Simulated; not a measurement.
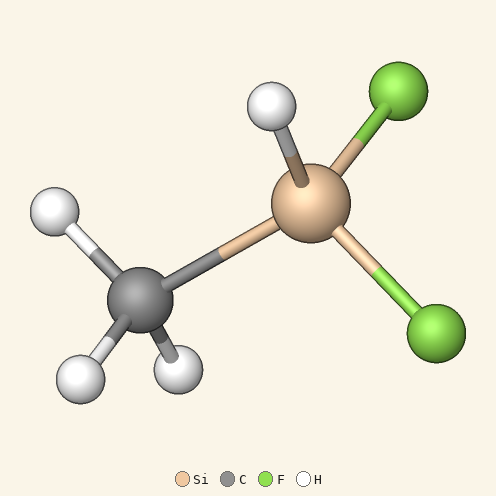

Harmonic vibrations computed with RKS PBE0-D4/def2-TZVP at a stationary point of the same level.

Question: Minimum or transition state?

Answer: A minimum: no imaginary frequency, and the lowest mode lies at 142 cm⁻¹.

Question: List the wavenumbers.

Answer: 18 modes: 142, 223, 279, 339, 673, 743, 776, 849, 858, 935, 968, 1287, 1442, 1444, 2269, 3055, 3142, 3144 cm⁻¹.

Time and hardware: the PBE0-D4/def2-TZVP vibrational analysis behind this (8 atoms in its input) took 49 s of wall time on 4 threads of Arm Neoverse V1. The host was shared, so the time is rough. The program was a development build.
